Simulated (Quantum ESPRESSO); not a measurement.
# ordered Ga(1-x)Al(x)N in the cubic cell: a series in the share x of Al, part 6 of 7

Aim: how the results for ordered Ga(1-x)Al(x)N in the cubic cell change with the share x of Al.

Quantum ESPRESSO 7.5; plane-wave DFT, PBE, GBRV ultrasoft pseudopotentials.

So far. Step 8 (Variable-cell relaxation, 0.5):  The last row is no step: it is a fresh SCF in the final cell with a new plane-wave basis, -0 meV from the row before.

### Step 11. Variable-cell relaxation, 0.75

System of this step: Ga(1-x)Al(x)N, x = 3/4, cubic cell. It takes space group P-43m (No. 215, cubic). Conventional cell: a = 4.438 Å, b = 4.438 Å, c = 4.438 Å, α = 90.00°, β = 90.00°, γ = 90.00°. Nearest to Al lie 4 N at 1.92 Å. Nearest to Ga lie 4 N at 1.92 Å. Nearest to N lie 3 Al at 1.92 Å and 1 Ga at 1.92 Å. Farther neighbours and most contacts between anions are not listed.

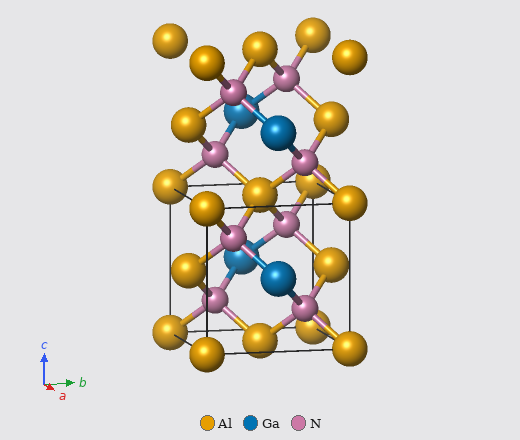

The cell of this step (aluminium orange, gallium blue, nitrogen pink). Bonds to atoms that aren't drawn are left out. 1×1×2 cells are drawn. Some periodic images of atoms are drawn too.

m3.relax.in

```
&control
  prefix = 'm3.relax'
  outdir = './out'
  pseudo_dir = './pseudo'
  nstep = 60
  forc_conv_thr = 0.0004
  calculation = 'vc-relax'
/
&system
  ibrav = 0
  nat = 8
  ntyp = 3
  ecutwfc = 50
  ecutrho = 250
  occupations = 'fixed'
/
&electrons
  conv_thr = 1e-10
  mixing_beta = 0.6
  electron_maxstep = 120
/
&ions
/
&cell
  cell_dofree = 'xyz'
  press_conv_thr = 0.3
/
ATOMIC_SPECIES
  Al  26.9815  al_pbe_v1.uspp.F.UPF
  Ga  69.7230  ga_pbe_v1.4.uspp.F.UPF
  N   14.0070  n_pbe_v1.2.uspp.F.UPF
CELL_PARAMETERS angstrom
  4.43750000000000 0.00000000000000 0.00000000000000
  0.00000000000000 4.43750000000000 0.00000000000000
  0.00000000000000 0.00000000000000 4.43750000000000
ATOMIC_POSITIONS crystal
  Al  0.000000000000 0.000000000000 0.000000000000
  Al  0.500000000000 0.500000000000 0.000000000000
  Al  0.500000000000 0.000000000000 0.500000000000
  Ga  0.000000000000 0.500000000000 0.500000000000
  N   0.250000000000 0.250000000000 0.250000000000
  N   0.750000000000 0.750000000000 0.250000000000
  N   0.750000000000 0.250000000000 0.750000000000
  N   0.250000000000 0.750000000000 0.750000000000
K_POINTS automatic
  4 4 4 0 0 0
```

Run with:

```console
$ OMP_NUM_THREADS=1 mpirun -n 4 pw.x -nk 4 -in m3.relax.in > m3.relax.out
```

Output:

```text
[banner, memory and clock lines left out]
Program PWSCF v.7.5 starts
[...]
Message from routine setup:
[...]
number of electrons       =        48.00
     number of Kohn-Sham states=           24
     kinetic-energy cutoff     =      50.0000  Ry
     charge density cutoff     =     250.0000  Ry
[...]
number of k points=    10
[...]
Dense  grid:    39223 G-vectors     FFT dimensions: (  48,  48,  48)
[...]
Starting wfcs are   40 randomized atomic wfcs
[...]
estimated scf accuracy    <       2.88011018 Ry
[...]
estimated scf accuracy    <       1.18262679 Ry
[...]
estimated scf accuracy    <       0.03254388 Ry
[...]
estimated scf accuracy    <       0.01367062 Ry
[...]
estimated scf accuracy    <       0.00339801 Ry
[...]
estimated scf accuracy    <       0.00004971 Ry
[...]
estimated scf accuracy    <       0.00005846 Ry
[...]
estimated scf accuracy    <       0.00000166 Ry
[...]
estimated scf accuracy    <       0.00000065 Ry
[...]
estimated scf accuracy    <       0.00000005 Ry
[...]
estimated scf accuracy    <          6.1E-09 Ry
[...]
estimated scf accuracy    <          7.0E-10 Ry
[...]
estimated scf accuracy    <          1.2E-10 Ry
[...]
highest occupied level (ev):     7.7512
!    total energy              =    -516.68530616 Ry
     estimated scf accuracy    <          2.0E-11 Ry
[...]
one-electron contribution =    -438.69303671 Ry
     hartree contribution      =     245.92664478 Ry
     xc contribution           =     -83.67803814 Ry
     ewald contribution        =    -240.24087609 Ry
     convergence has been achieved in  14 iterations
[...]
Total force =     0.088349     Total SCF correction =     0.000000
[...]
estimated scf accuracy    <       0.00197306 Ry
[...]
estimated scf accuracy    <       0.00022796 Ry
[...]
estimated scf accuracy    <       0.00000867 Ry
[...]
estimated scf accuracy    <       0.00000100 Ry
[...]
estimated scf accuracy    <       0.00000014 Ry
[...]
estimated scf accuracy    <          9.1E-09 Ry
[...]
estimated scf accuracy    <          1.8E-09 Ry
[...]
estimated scf accuracy    <          1.8E-10 Ry
[...]
highest occupied level (ev):     7.6709
!    total energy              =    -516.69104058 Ry
     estimated scf accuracy    <          1.1E-11 Ry
[...]
one-electron contribution =    -435.87458809 Ry
     hartree contribution      =     244.36932563 Ry
     xc contribution           =     -83.65289681 Ry
     ewald contribution        =    -241.53288132 Ry
     convergence has been achieved in   9 iterations
[...]
Total force =     0.041180     Total SCF correction =     0.000003
[...]
estimated scf accuracy    <       0.00172015 Ry
[...]
estimated scf accuracy    <       0.00021532 Ry
[...]
estimated scf accuracy    <       0.00000801 Ry
[...]
estimated scf accuracy    <       0.00000068 Ry
[...]
estimated scf accuracy    <       0.00000008 Ry
[...]
estimated scf accuracy    <          5.8E-09 Ry
[...]
estimated scf accuracy    <          1.3E-09 Ry
[...]
estimated scf accuracy    <          8.9E-11 Ry
[...]
highest occupied level (ev):     7.6650
!    total energy              =    -516.69274664 Ry
     estimated scf accuracy    <          2.7E-12 Ry
[...]
one-electron contribution =    -432.82484956 Ry
     hartree contribution      =     242.83447807 Ry
     xc contribution           =     -83.66012347 Ry
     ewald contribution        =    -243.04225168 Ry
     convergence has been achieved in   9 iterations
[...]
Total force =     0.002551     Total SCF correction =     0.000004
[...]
estimated scf accuracy    <       0.00000607 Ry
[...]
estimated scf accuracy    <       0.00000062 Ry
[...]
estimated scf accuracy    <       0.00000003 Ry
[...]
estimated scf accuracy    <          3.4E-09 Ry
[...]
estimated scf accuracy    <          4.8E-10 Ry
[...]
estimated scf accuracy    <          3.6E-11 Ry
[...]
estimated scf accuracy    <          6.8E-12 Ry
[...]
highest occupied level (ev):     7.6588
!    total energy              =    -516.69275414 Ry
     estimated scf accuracy    <          2.9E-13 Ry
[...]
one-electron contribution =    -432.69497405 Ry
     hartree contribution      =     242.75775743 Ry
     xc contribution           =     -83.65790945 Ry
     ewald contribution        =    -243.09762807 Ry
     convergence has been achieved in   8 iterations
[...]
Total force =     0.000095     Total SCF correction =     0.000002
[...]
number of electrons       =        48.00
     number of Kohn-Sham states=           24
     kinetic-energy cutoff     =      50.0000  Ry
     charge density cutoff     =     250.0000  Ry
[...]
number of k points=    10
[...]
Dense  grid:    39223 G-vectors     FFT dimensions: (  48,  48,  48)
[...]
Starting wfcs are   40 randomized atomic wfcs
[...]
estimated scf accuracy    <       3.04879177 Ry
[...]
estimated scf accuracy    <       1.41133237 Ry
[...]
estimated scf accuracy    <       0.03888130 Ry
[...]
estimated scf accuracy    <       0.00719740 Ry
[...]
estimated scf accuracy    <       0.00230646 Ry
[...]
estimated scf accuracy    <       0.00001297 Ry
[...]
estimated scf accuracy    <       0.00002259 Ry
[...]
estimated scf accuracy    <       0.00000115 Ry
[...]
estimated scf accuracy    <       0.00000027 Ry
[...]
estimated scf accuracy    <       0.00000020 Ry
[...]
estimated scf accuracy    <          2.1E-09 Ry
[...]
estimated scf accuracy    <          8.3E-10 Ry
[...]
estimated scf accuracy    <          3.3E-10 Ry
[...]
estimated scf accuracy    <          2.4E-12 Ry
[...]
estimated scf accuracy    <          2.4E-12 Ry
[...]
highest occupied level (ev):     7.6588
!    total energy              =    -516.69279127 Ry
     estimated scf accuracy    <          5.7E-14 Ry
[...]
one-electron contribution =    -432.69503170 Ry
     hartree contribution      =     242.75778364 Ry
     xc contribution           =     -83.65791514 Ry
     ewald contribution        =    -243.09762807 Ry
     convergence has been achieved in  16 iterations
[...]
Total force =     0.000095     Total SCF correction =     0.000000
[...]
```

Elapsed: 37 s, on 4 MPI ranks of Arm Neoverse V1, shared host; peak memory 0.43 GiB.

The steps of the relaxation:

```tsv
step	energy less that of the first step (eV)	largest force (eV/Å)	volume (Å³)
1	0.0000	1.1358	87.38
2	-0.0780	0.5294	87.72
3	-0.1012	0.0328	87.54
4	-0.1013	0.0012	87.58
5	-0.1018	0.0012	87.58
```

```tsv
conventional cell, symmetrised	before	after	change
a (Å)	4.438	4.441	+0.1 %
b (Å)	4.438	4.441	+0.1 %
c (Å)	4.438	4.441	+0.1 %
volume (Å³/atom)	10.92	10.95	+0.2 %
```

The atoms that moved most (Å, as changes of fractional coordinates times the final cell):

```tsv
atom	dx	dy	dz	length
N5	0.026	-0.026	-0.026	0.045
N6	-0.026	0.026	-0.026	0.045
N7	-0.026	-0.026	0.026	0.045
N8	0.026	0.026	0.026	0.045
```

 The last row is no step: it is a fresh SCF in the final cell with a new plane-wave basis, -1 meV from the row before.

Read from the output:

- free energy: -7029.9636 eV
- valence top, on the run's zero: 7.659 eV

### Step 12. Ground state, 0.75

m3.scf.in

```
&control
  prefix = 'm3.scf'
  outdir = './out'
  pseudo_dir = './pseudo'
  calculation = 'scf'
  tprnfor = .true.
/
&system
  ibrav = 0
  nat = 8
  ntyp = 3
  ecutwfc = 40
  ecutrho = 200
  occupations = 'fixed'
  nbnd = 28
/
&electrons
  conv_thr = 1e-09
  mixing_beta = 0.6
  electron_maxstep = 120
/
ATOMIC_SPECIES
  Al  26.9815  al_pbe_v1.uspp.F.UPF
  Ga  69.7230  ga_pbe_v1.4.uspp.F.UPF
  N   14.0070  n_pbe_v1.2.uspp.F.UPF
CELL_PARAMETERS angstrom
  4.44081449000000 0.00000000000000 0.00000000000000
  0.00000000000000 4.44081449000000 0.00000000000000
  0.00000000000000 0.00000000000000 4.44081449000000
ATOMIC_POSITIONS crystal
  Al  0.000000000000 0.000000000000 0.000000000000
  Al  0.500000000000 0.500000000000 0.000000000000
  Al  0.500000000000 0.000000000000 0.500000000000
  Ga  0.000000000000 0.500000000000 0.500000000000
  N   0.255910557000 0.244089443000 0.244089443000
  N   0.744089443000 0.755910557000 0.244089443000
  N   0.744089443000 0.244089443000 0.755910557000
  N   0.255910557000 0.755910557000 0.755910557000
K_POINTS automatic
  6 6 6 0 0 0
```

Run with:

```console
$ OMP_NUM_THREADS=1 mpirun -n 4 pw.x -nk 4 -in m3.scf.in > m3.scf.out
```

Output:

```text
[banner, memory and clock lines left out]
Program PWSCF v.7.5 starts
[...]
Message from routine setup:
[...]
number of electrons       =        48.00
     number of Kohn-Sham states=           28
     kinetic-energy cutoff     =      40.0000  Ry
     charge density cutoff     =     200.0000  Ry
[...]
number of k points=    20
[...]
Dense  grid:    28257 G-vectors     FFT dimensions: (  40,  40,  40)
[...]
Starting wfcs are   40 randomized atomic wfcs
[...]
estimated scf accuracy    <       2.94756750 Ry
[...]
estimated scf accuracy    <       1.43309205 Ry
[...]
estimated scf accuracy    <       0.02528137 Ry
[...]
estimated scf accuracy    <       0.00332892 Ry
[...]
estimated scf accuracy    <       0.00109422 Ry
[...]
estimated scf accuracy    <       0.00001508 Ry
[...]
estimated scf accuracy    <       0.00001583 Ry
[...]
estimated scf accuracy    <       0.00000308 Ry
[...]
estimated scf accuracy    <       0.00000004 Ry
[...]
estimated scf accuracy    <       0.00000002 Ry
[...]
estimated scf accuracy    <          2.6E-09 Ry
[...]
highest occupied, lowest unoccupied level (ev):     7.6588   10.9463
!    total energy              =    -516.68946457 Ry
     estimated scf accuracy    <          2.3E-10 Ry
[...]
one-electron contribution =    -432.69485555 Ry
     hartree contribution      =     242.76156846 Ry
     xc contribution           =     -83.65854939 Ry
     ewald contribution        =    -243.09762810 Ry
     convergence has been achieved in  12 iterations
[...]
Total force =     0.000136     Total SCF correction =     0.000046
[...]
```

Wall time 9.6 s (4 MPI ranks); peak memory 0.34 GiB; 38 s of CPU time.

Read from the output:

| Quantity | Value |
| --- | --- |
| free energy | -7029.9183 eV |
| conduction bottom, on the run's zero | 10.95 eV |
| gap by band count | 3.287 eV |

### Step 13. Complex bands with pwcond.x, 0.75

m3.cbs.in

```
&inputcond
  outdir = './out'
  prefixl = 'm3.scf'
  band_file = 'm3.cbs'
  ikind = 0
  ewind = 4.0
  epsproj = 1e-05
  nz1 = 7
  energy0 = 5.6
  denergy = -0.2
/
3
  0.00000000 0.00000000 1.00000000
  0.50000000 0.00000000 1.00000000
  0.50000000 0.50000000 1.00000000
34
```

Run with:

```console
$ OMP_NUM_THREADS=1 mpirun -n 4 pwcond.x -in m3.cbs.in > m3.cbs.out
```

Output:

```text
[banner, memory and clock lines left out]
Program PWCOND v.7.5 starts

          URL

     ./out/m3.scf.save/

     IMPORTANT: XC functional enforced from input :
     Exchange-correlation= PBE
                           (   1   4   3   4   0   0   0)
     Any further DFT definition will be discarded
     Please, verify this is what you really want

     Reading collected, re-writing distributed wavefunctions

===== INPUT FILE containing the left lead =====

     GEOMETRY:

     lattice parameter (alat)  =       8.3919  a.u.
[...]
0.3094327  -0.0000000  -1.0000000
   0.3409135  -0.0000000  -1.0000000
   0.3526498  -0.0000000  -1.0000000
   0.3526498  -0.0000000  -1.0000000
 Left moving states:
   k1(2pi/a)   k2(2pi/a)   E-Ef (eV)
  -0.3094319   0.0000000  -1.0000000
  -0.3409122   0.0000000  -1.0000000
  -0.3526497  -0.0000000  -1.0000000
  -0.3526497  -0.0000000  -1.0000000

Note: The following floating-point exceptions are signalling: IEEE_UNDERFLOW_FLAG
Note: The following floating-point exceptions are signalling: IEEE_UNDERFLOW_FLAG
Note: The following floating-point exceptions are signalling: IEEE_UNDERFLOW_FLAG
Note: The following floating-point exceptions are signalling: IEEE_UNDERFLOW_FLAG
```

Wall time 4.2 min (4 MPI ranks); peak memory 0.37 GiB.

K across = (0, 0) in the cell's reciprocal vectors; values within 0.0025 1/Å of each other count once, columns are sorted by size at each energy, a dash where no further value was kept. The Im kz of the slowest decaying states by energy, zero at the highest filled level of the SCF mesh:

```tsv
energy (eV)	decay 1 (Å⁻¹)	decay 2 (Å⁻¹)	decay 3 (Å⁻¹)
-1.00	0.051	0.324	0.352
-0.40	0.356	0.42	0.479
0.00	0.019	0.024	0.353
0.60	0.188	0.391	0.482
1.00	0.222	0.406	0.467
1.60	0.24	0.353	0.492
2.00	0.234	0.321	0.436
2.60	0.197	0.255	0.331
3.00	0.141	0.188	0.234
3.60	0.485	0.585	0.756
4.00	0.47	0.576	0.771
4.60	0.438	0.556	0.786
5.00	0.411	0.539	0.792
5.60	0.066	0.356	0.508
```

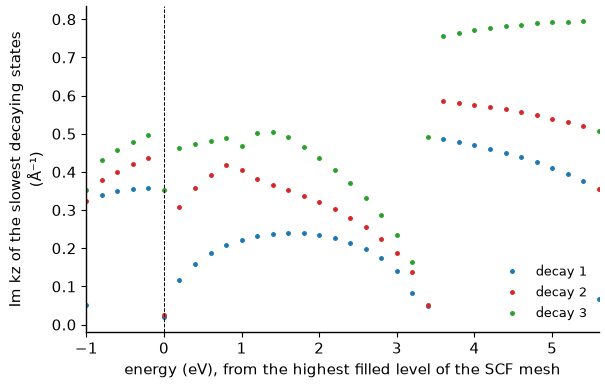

Im kz of the slowest decaying states, plotted against energy.

### Step 14. Relaxing cell and ions, 1

System of this step: Ga(1-x)Al(x)N, x = 4/4, cubic cell. The structure is cubic, space group F-43m (No. 216). Conventional cell: a = 4.400 Å, b = 4.400 Å, c = 4.400 Å, α = 90.00°, β = 90.00°, γ = 90.00°. Nearest to Al lie 4 N at 1.91 Å. N has 4 Al at 1.91 Å nearest. Farther neighbours and most contacts between anions are not listed.

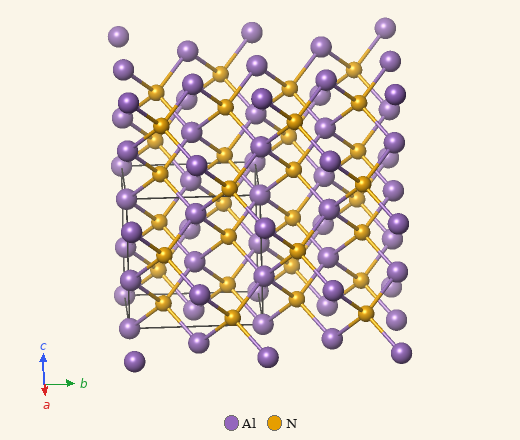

The cell of this step (aluminium purple, nitrogen orange). Bonds to atoms that aren't drawn are left out. 2×2×2 cells are drawn. Some periodic images of atoms are drawn too.

m4.relax.in

```
&control
  prefix = 'm4.relax'
  outdir = './out'
  pseudo_dir = './pseudo'
  nstep = 60
  forc_conv_thr = 0.0004
  calculation = 'vc-relax'
/
&system
  ibrav = 0
  nat = 8
  ntyp = 2
  ecutwfc = 50
  ecutrho = 250
  occupations = 'fixed'
/
&electrons
  conv_thr = 1e-10
  mixing_beta = 0.6
  electron_maxstep = 120
/
&ions
/
&cell
  cell_dofree = 'xyz'
  press_conv_thr = 0.3
/
ATOMIC_SPECIES
  Al  26.9815  al_pbe_v1.uspp.F.UPF
  N   14.0070  n_pbe_v1.2.uspp.F.UPF
CELL_PARAMETERS angstrom
  4.40000000000000 0.00000000000000 0.00000000000000
  0.00000000000000 4.40000000000000 0.00000000000000
  0.00000000000000 0.00000000000000 4.40000000000000
ATOMIC_POSITIONS crystal
  Al  0.000000000000 0.000000000000 0.000000000000
  Al  0.500000000000 0.500000000000 0.000000000000
  Al  0.500000000000 0.000000000000 0.500000000000
  Al  0.000000000000 0.500000000000 0.500000000000
  N   0.250000000000 0.250000000000 0.250000000000
  N   0.750000000000 0.750000000000 0.250000000000
  N   0.750000000000 0.250000000000 0.750000000000
  N   0.250000000000 0.750000000000 0.750000000000
K_POINTS automatic
  4 4 4 0 0 0
```

Run with:

```console
$ OMP_NUM_THREADS=1 mpirun -n 4 pw.x -nk 4 -in m4.relax.in > m4.relax.out
```

Output:

```text
[banner, memory and clock lines left out]
Program PWSCF v.7.5 starts
[...]
Message from routine setup:
[...]
number of electrons       =        32.00
     number of Kohn-Sham states=           16
     kinetic-energy cutoff     =      50.0000  Ry
     charge density cutoff     =     250.0000  Ry
[...]
number of k points=    10
[...]
Dense  grid:    38401 G-vectors     FFT dimensions: (  45,  45,  45)
[...]
Starting wfcs are   32 randomized atomic wfcs
[...]
estimated scf accuracy    <       2.43355738 Ry
[...]
estimated scf accuracy    <       0.74070136 Ry
[...]
estimated scf accuracy    <       0.02999232 Ry
[...]
estimated scf accuracy    <       0.03027534 Ry
[...]
estimated scf accuracy    <       0.00334737 Ry
[...]
estimated scf accuracy    <       0.00044737 Ry
[...]
estimated scf accuracy    <       0.00001070 Ry
[...]
estimated scf accuracy    <       0.00007877 Ry
[...]
estimated scf accuracy    <       0.00000879 Ry
[...]
estimated scf accuracy    <       0.00000044 Ry
[...]
estimated scf accuracy    <       0.00000293 Ry
[...]
estimated scf accuracy    <       0.00000066 Ry
[...]
estimated scf accuracy    <          7.0E-09 Ry
[...]
estimated scf accuracy    <          4.3E-09 Ry
[...]
estimated scf accuracy    <       0.00000003 Ry
[...]
estimated scf accuracy    <          1.6E-10 Ry
[...]
highest occupied level (ev):     6.7369
!    total energy              =    -108.19131873 Ry
     estimated scf accuracy    <          4.6E-11 Ry
[...]
one-electron contribution =      -4.91630039 Ry
     hartree contribution      =      22.79643872 Ry
     xc contribution           =     -39.50605611 Ry
     ewald contribution        =     -86.56540095 Ry
     convergence has been achieved in  17 iterations
[...]
Total force =     0.000002     Total SCF correction =     0.000000
[...]
estimated scf accuracy    <       0.00000713 Ry
[...]
estimated scf accuracy    <       0.00000245 Ry
[...]
estimated scf accuracy    <       0.00000010 Ry
[...]
estimated scf accuracy    <       0.00000008 Ry
[...]
estimated scf accuracy    <          2.8E-09 Ry
[...]
estimated scf accuracy    <          1.8E-09 Ry
[...]
highest occupied level (ev):     6.6967
!    total energy              =    -108.19137846 Ry
     estimated scf accuracy    <          1.7E-12 Ry
[...]
one-electron contribution =      -5.08092137 Ry
     hartree contribution      =      22.82702530 Ry
     xc contribution           =     -39.48527872 Ry
     ewald contribution        =     -86.45220367 Ry
     convergence has been achieved in   7 iterations
[...]
Total force =     0.000001     Total SCF correction =     0.000000
[...]
number of electrons       =        32.00
     number of Kohn-Sham states=           16
     kinetic-energy cutoff     =      50.0000  Ry
     charge density cutoff     =     250.0000  Ry
[...]
number of k points=    10
[...]
Dense  grid:    38497 G-vectors     FFT dimensions: (  45,  45,  45)
[...]
Starting wfcs are   32 randomized atomic wfcs
[...]
estimated scf accuracy    <       2.38476066 Ry
[...]
estimated scf accuracy    <       0.69863703 Ry
[...]
estimated scf accuracy    <       0.02854329 Ry
[...]
estimated scf accuracy    <       0.02832268 Ry
[...]
estimated scf accuracy    <       0.00292193 Ry
[...]
estimated scf accuracy    <       0.00070569 Ry
[...]
estimated scf accuracy    <       0.00000201 Ry
[...]
estimated scf accuracy    <       0.00005171 Ry
[...]
estimated scf accuracy    <       0.00000050 Ry
[...]
estimated scf accuracy    <       0.00000078 Ry
[...]
estimated scf accuracy    <       0.00000046 Ry
[...]
estimated scf accuracy    <       0.00000003 Ry
[...]
estimated scf accuracy    <          8.8E-10 Ry
[...]
estimated scf accuracy    <          2.6E-09 Ry
[...]
estimated scf accuracy    <          2.3E-10 Ry
[...]
highest occupied level (ev):     6.6967
!    total energy              =    -108.19139615 Ry
     estimated scf accuracy    <          3.0E-11 Ry
[...]
one-electron contribution =      -5.08097098 Ry
     hartree contribution      =      22.82706570 Ry
     xc contribution           =     -39.48528720 Ry
     ewald contribution        =     -86.45220367 Ry
     convergence has been achieved in  16 iterations
[...]
Total force =     0.000001     Total SCF correction =     0.000000
[...]
```

The job ended after 17 s (4 MPI ranks; peak memory 0.32 GiB).

Step by step:

```tsv
step	energy less that of the first step (eV)	largest force (eV/Å)	volume (Å³)
1	0.0000	0.0000	85.18
2	-0.0008	0.0000	85.52
3	-0.0011	0.0000	85.52
```

```tsv
conventional cell, symmetrised	before	after	change
a (Å)	4.400	4.406	+0.1 %
b (Å)	4.400	4.406	+0.1 %
c (Å)	4.400	4.406	+0.1 %
volume (Å³/atom)	10.65	10.69	+0.4 %
```

 The last row is no step: it is a fresh SCF in the final cell with a new plane-wave basis, -0 meV from the row before.

Numbers from this step:

| Item | Value |
| --- | --- |
| free energy | -1472.0189 eV |
| valence top, on the run's zero | 6.697 eV |

(Part 6 of 7 ends here.)

[Logs are printed without paths, hosts, clocks, repeated set-up lines and the standing remarks that a program may print on its own settings, such as how far it seeks lower states.]

[Hosts, paths, dates, database ids (printed as entryN), source tags and the programs' standing remarks are cut or masked in the printed files.]

[Maps of the electrostatic potential energy from the unnamed code leave out the sawtooth potential of an applied field or a dipole correction, so their vacuum need not be flat; planar profiles and work functions include it.]
